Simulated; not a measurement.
## Geometry relaxation of PtHS₂ (part 1 of 3)

The run: geometry relaxation of PtHS₂ (slab, 4 atoms in the cell). Method and program: DFT PBE+D3(BJ), scalar-relativistic, plane waves, PAW, spin-polarised.

The input holds or restrains some coordinates. Forces given for the steps count only the free coordinates.

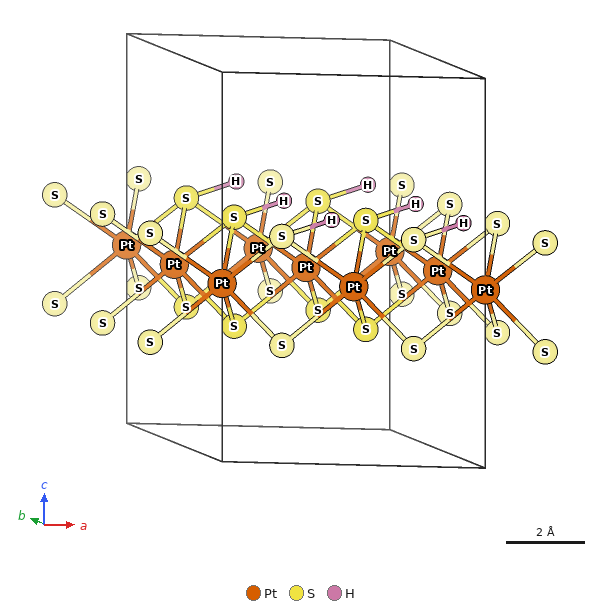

The input geometry (ball-and-stick view of the 2 × 2 repeat of the cell, with the vacuum cut short, seen slightly off an axis; neighbours outside the cell are drawn fainter). An atom can appear more than once, as a periodic image.

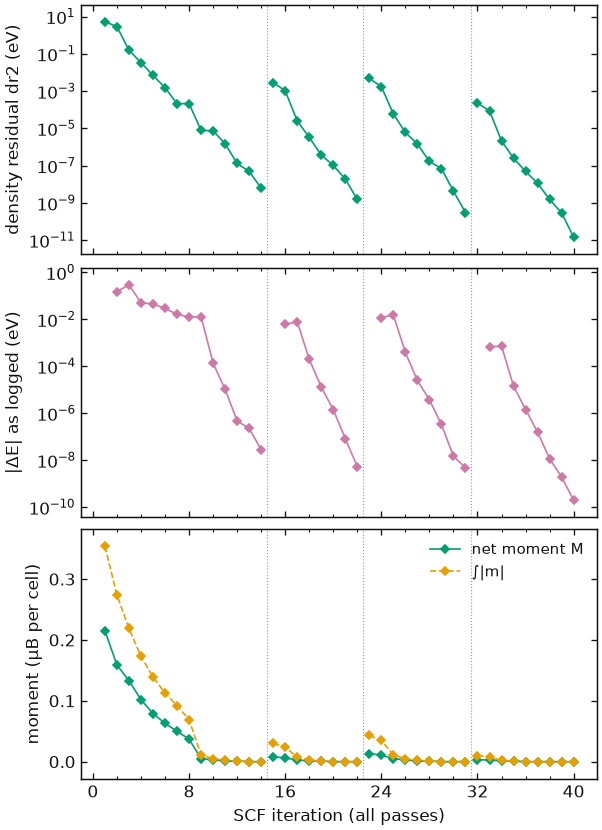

Convergence of the self-consistent field: density residual dr2, size of the energy change and magnetic moment against the SCF iteration. The dotted lines part the SCF passes of the relaxation: geometry steps, rejected trials and re-solves on a re-selected basis. The passes take 14, 8, 9 and 9 iterations. The net moment goes from 0.2 to 0.0 μB per cell, and ∫|m| falls to zero.

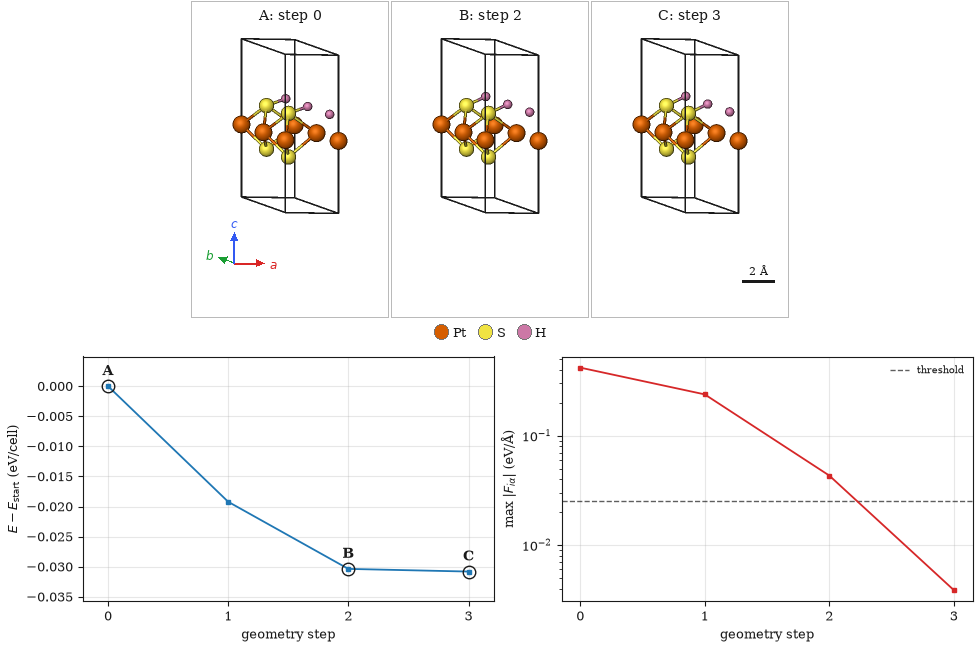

Frames of the restrained relaxation (ball-and-stick view of the 1 × 2 repeat of the cell, with the vacuum cut short, seen slightly off an axis) above the curves, on which the letters mark them (the first geometry is step 0 here and step 1 in the log).

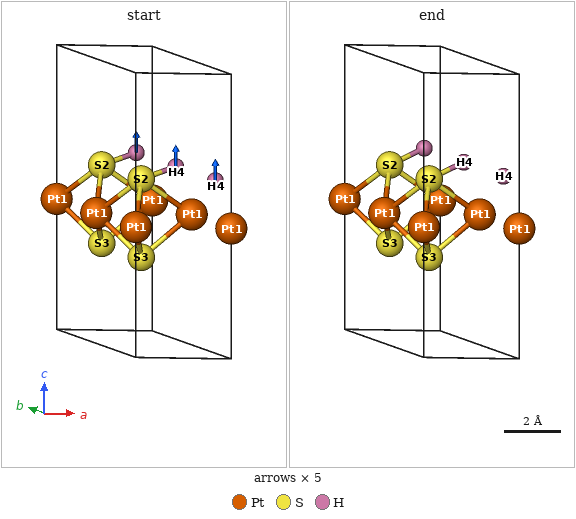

Before (left) and after (right) the restrained relaxation, at one scale (ball-and-stick view of the 1 × 2 repeat of the cell, with the vacuum cut short, seen slightly off an axis). The blue arrows give the displacements, magnified 5 times. The largest move is that of H4, 0.16 Å. S and Pt stay in place. The cell doesn't change. Among the contacts that change: S2–H4 1.542 → 1.582 Å. Among the angles that change: Pt1–S2–H4 48.1° → 53.7°, Pt1–S2–H4 129.6° → 132.8°, Pt1–S2–H4 112.1° → 115.2°. After 3 geometry steps the energy has fallen by 30.8 meV per cell of the calculation. The largest force component goes from 0.42 to 0.0039 eV/Å. (Atoms are counted from 1 in the order of the input.)

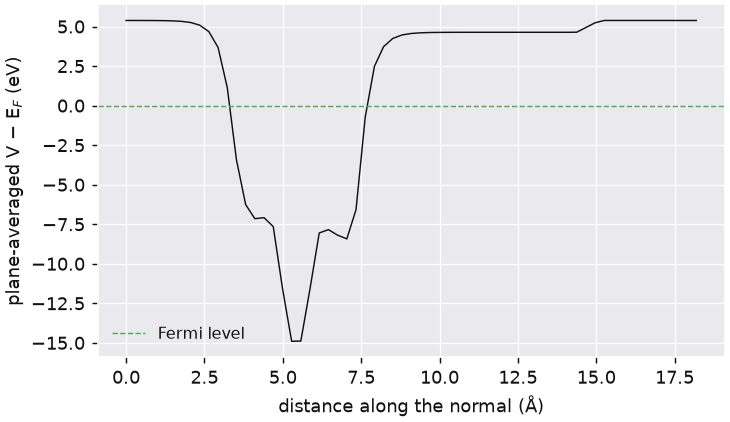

Plane average of the electrostatic potential energy of an electron across the cell, from the Fermi level. The vacuum level lies 4.64 eV above the Fermi level on the upper side and 5.38 eV on the lower.

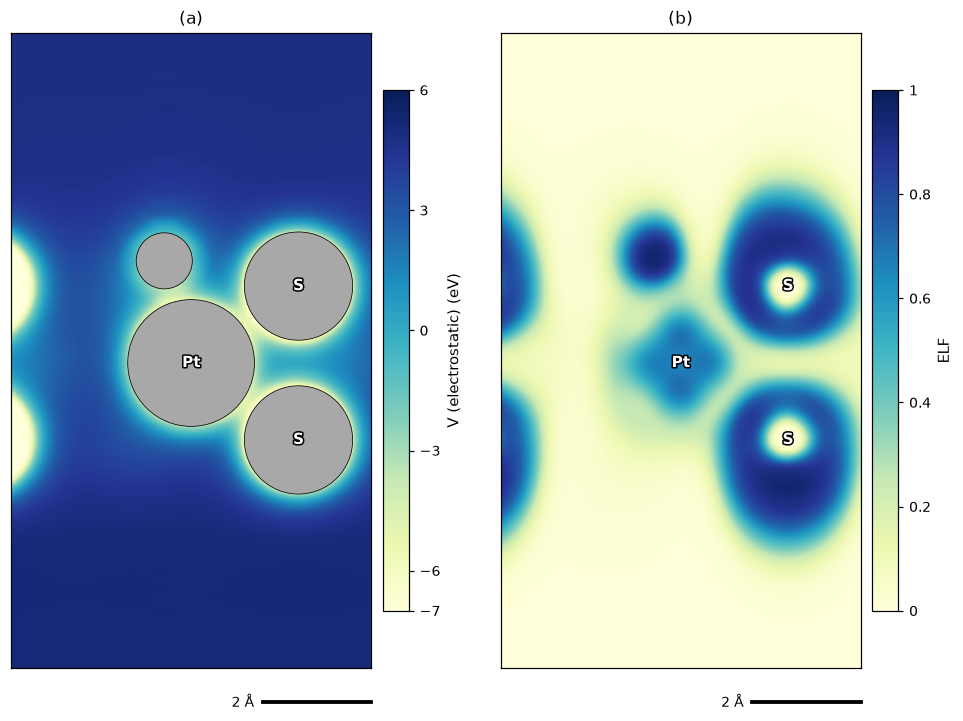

(a) electrostatic potential energy of an electron; (b) electron localisation function on the (110) plane of the calculation cell, a cut from vacuum to vacuum. Grey discs, where drawn, cover atomic cores. Atoms in the plane: Pt and S. Pt–S (2.43 Å): the ELF peaks at about 0.85 in the valence shell of S, 0.7 Å from its nucleus, and drops to about 0.25 between the two atoms. The strong features right at Pt lie inside the PAW spheres (semicore, d or f shells) and say nothing about bonding. Core electrons are frozen (PAW), so the fields are smoothed inside the atomic spheres.

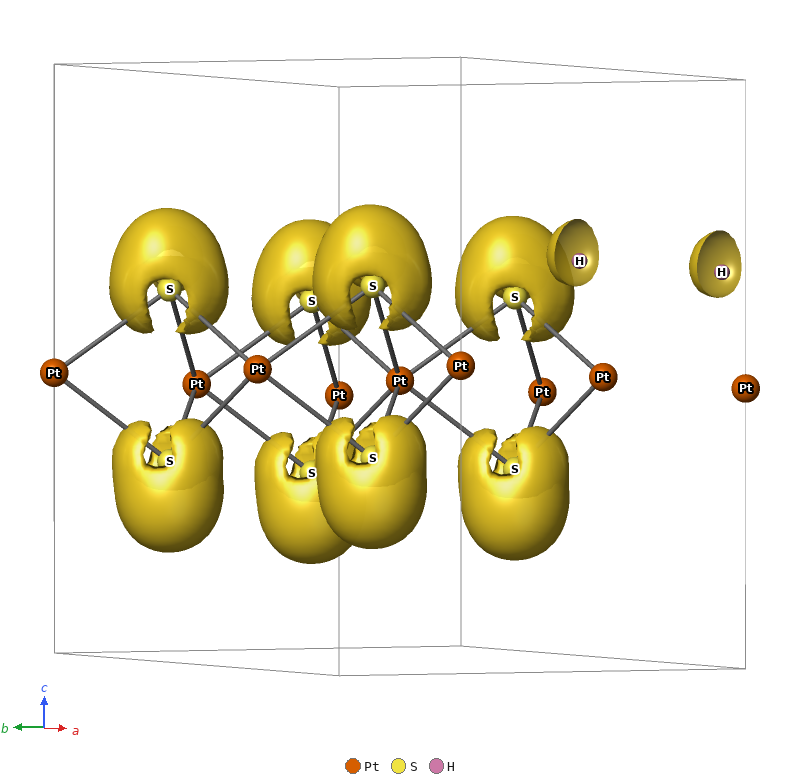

Isosurface of the ELF at 0.8 (yellow), seen at an oblique angle. Only the valence region is drawn (cores and ρ < 0.01 e/Å³ removed). Sticks mark near contacts. Values along the shortest contacts: S–H (1.58 Å): the ELF climbs to about 1 towards the hydrogen, as it does in any bond to H. Pt–S (2.43 Å): the ELF peaks at about 0.85 in the valence shell of S, 0.7 Å from its nucleus, and drops to about 0.25 between the two atoms.

The input and output of the run follow.

Input file
```yaml
crystal:
  lattice:
    - [3.4282864033, 0.0, 0.0]
    - [-1.7141432016, 2.9689831167, 0.0]
    - [0.0, 0.0, 18.3350130308]
  atoms:
    - { symbol: Pt, position: [0.0, 0.0, 0.2954732842] }
    - { symbol: S, position: [0.3333333333, 0.6666666667, 0.3727847381] }
    - { symbol: S, position: [0.3333333333, 0.6666666667, 0.2181618302] }
    - { symbol: H, position: [0.8333333333, 1.0, 0.3894369978], spin: 1.0 }
basis:
  ecutwfc: 420
kpoints:
  mp_grid: { grid: [9, 9, 1] }
hamiltonian:
  xc: pbe
  dispersion: d3bj
scf:
  occupations: { method: gaussian, width: 0.1 }
output:
  forces: true
  eigenvalues: true
  populations: true
  write_density: true
  write_potential: true
  elf: true
  volumetric_format: npy
magnetization:
  spin_polarized: true
relax:
  adjacent_minimum: "off"
  f_tol: 0.025
  max_steps: 16
  constraints: [{ sites: [0, 1, 2] }, { sites: [3], fix: xy }]
efield:
  axis: 3
  dipole_correction: true
  ramp_width: 0.04
```

Launched with:
```bash
dft run input.yaml --threads 1 --pin off --max-ram 3072MiB --backend cpu --events-out ev --progress --plain --runs-dir out
```

Output
```
Engine: dft, x86_64-unknown-linux-gnu
Pseudopotentials: kind: paw
Pseudopotential: Pt, paw, valence charge 18, recommended cutoff 420 eV (normal), Pt.paw
Pseudopotential: S, paw, valence charge 6, recommended cutoff 420 eV (normal), S.paw
Pseudopotential: H, paw, valence charge 1, recommended cutoff 420 eV (normal), H.paw
Functional definition: PBE
  parameter kappa = 0.804
  parameter beta = 0.06672455060314922
  exchange = pbe_x(kappa = kappa, mu = beta*pi^2/3)
  correlation = pbe_c(beta = beta)
Crystal: 4 atoms, lattice volume = 186.623 Å³
Basis set: ecut = 420 eV, 3637 PW (Γ), exchange–correlation on 48×48×250 points (8 copies of the dense FFT grid, shifted against one another)
Bands: 20, of which v1, the nominal top of the filled ones, is band 16 counted from 1 (15 counted from 0)
Symmetry: 1 space group operations
k-points: 41 of 81 (time reversal used)
Non-local potential: Pt, projectors of the file, l = 0: 3, l = 1: 2, l = 2: 2, l = 3: 1
Non-local potential: S, projectors of the file, l = 0: 2, l = 1: 2, l = 2: 2
Non-local potential: H, projectors of the file, l = 0: 2, l = 1: 1
PAW form: soft (Blöchl's): semilocal exchange-correlation on the pseudo side does not see the compensation charge
PAW one-centre angular grid: Pt, 590 points (default); XC on 64 Gauss nodes
PAW one-centre angular grid: S, 110 points (default); XC on 64 Gauss nodes
PAW one-centre angular grid: H, 110 points (default); XC on 64 Gauss nodes
Initial density: superposition of atomic densities (neutral atoms: chi_scale 0, normalization atom)
Starting moments: Σ|m| = 1 μB on 1 of 4 sites
Initial wavefunctions: pseudopotential atomic-orbital guess
Functional: x = pbe(κ = 0.804, μ = 0.2195149727645171), c = pbe(β = 0.06672455060314922)
```

The PBE+D3(BJ) relaxation behind this (4 atoms in its input) needed 62 s (wall time) on one thread of AMD EPYC 9R45 (Zen 5), with a peak memory of 0.66 GiB. The host was shared with other jobs. The program was a development build.
